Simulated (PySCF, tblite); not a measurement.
# C₇H₃F₃O₃: geometry, infrared bands and NMR shifts

Aim: predict the infrared bands and NMR shifts of C₇H₃F₃O₃ (`O=C1C=CC(=O)C(OC(F)(F)F)=C1`).

Programs: tblite 0.8.0 and PySCF 2.14.0, with density-fitted response routines of our own. Each step states its level of theory. These are calculated values for one molecule in the gas phase, unless marked as measured. Atoms are numbered from 0 throughout.

## Step 1: The molecule as given

16 atoms, charge 0, multiplicity 1; geometry from: force field or distance geometry start.

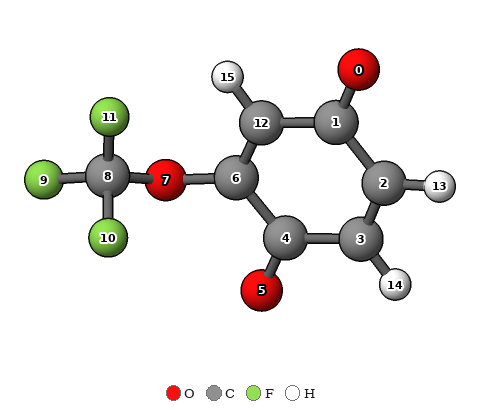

The starting geometry (oxygen red, carbon grey, fluorine green, hydrogen white), atoms numbered.

## Step 2: Optimising the geometry with GFN2-xTB

Job settings and geometry (Å):

```
{"job": {"kind": "relax", "xc": "GFN2-xTB", "basis": "xTB"}, "charge": 0, "multiplicity": 1}
O     -1.624200     2.290000     1.420800
C     -1.325900     1.190300     0.866700
C     -2.364800     0.303400     0.345800
C     -2.066100    -0.850100    -0.241200
C     -0.645900    -1.257900    -0.319700
O     -0.322100    -2.358300    -0.870900
C      0.417000    -0.391100     0.195100
O      1.734800    -0.826300     0.080600
C      2.651800    -0.011100    -0.580600
F      3.873000    -0.653700    -0.573000
F      2.276600     0.088000    -1.931400
F      2.722100     1.270500    -0.107600
C      0.074000     0.756000     0.773700
H     -3.415300     0.552000     0.384800
H     -2.812000    -1.518700    -0.633100
H      0.819400     1.426000     1.178600
```

On the command line:

```
$ OMP_NUM_THREADS=1 python probes_run.py task.json out
```

One launch serves the whole session: the jobs run in the order shown.

**Question.** This job is followed by: GFN2-xTB harmonic vibrations, gas phase; GIAO PBE0/pcSseg-1 NMR shielding, non-relativistic, gas phase. Predict these results of the whole session: strongest single infrared mode (GFN2-xTB); zero-point energy (GFN2-xTB); 13C shifts against TMS (PBE0/pcSseg-1); 1H shifts against TMS (PBE0/pcSseg-1); 17O shifts against H2O (PBE0/pcSseg-1); 19F shifts against CFCl3 (PBE0/pcSseg-1, means over atoms taken as alike); surface potential, least and greatest.

The runs gave:

```
                                                                 quantity                                                value
                                strongest single infrared mode (GFN2-xTB)                                1187 cm⁻¹, 657 km/mol
                                             zero-point energy (GFN2-xTB)                                        56.2 kcal/mol
                                   13C shifts against TMS (PBE0/pcSseg-1)  191.4, 184.1, 156.0, 142.3, 140.5, 129.9, 120.8 ppm
                                    1H shifts against TMS (PBE0/pcSseg-1)                                 6.90, 6.84, 6.64 ppm
                                   17O shifts against H2O (PBE0/pcSseg-1)                              773.3, 736.1, 174.7 ppm
19F shifts against CFCl3 (PBE0/pcSseg-1, means over atoms taken as alike)                                            -72.3 ppm
                                    surface potential, least and greatest                                   -1.19 V and 1.46 V
```

Relaxing lowered the energy by 0.793 eV in 131 steps; the close pair that moved most is C4–O5, from 1.273 to 1.206 Å. No mode is imaginary among the 42: a minimum at this level. The strongest single mode, at 1187 cm⁻¹, is carried by C8, O7, H14. Unscaled tight-binding wavenumbers are off by several per cent, some by more. Its intensities can rank the bands wrongly. By nearest atom (PBE0/pcSseg-1), the HOMO sits on O0 52 %; O5 13 % and the LUMO on O0, O5 about 18 % each; C1, C4 about 13 % each.

Wall times with 16 atoms in the input: PBE0/pcSseg-1 NMR shielding in PySCF, 3.5 min, on one thread of Intel Xeon at 2.5 GHz. Each time covers all that its run computed. The hosts were shared with other jobs, which can slow a run.
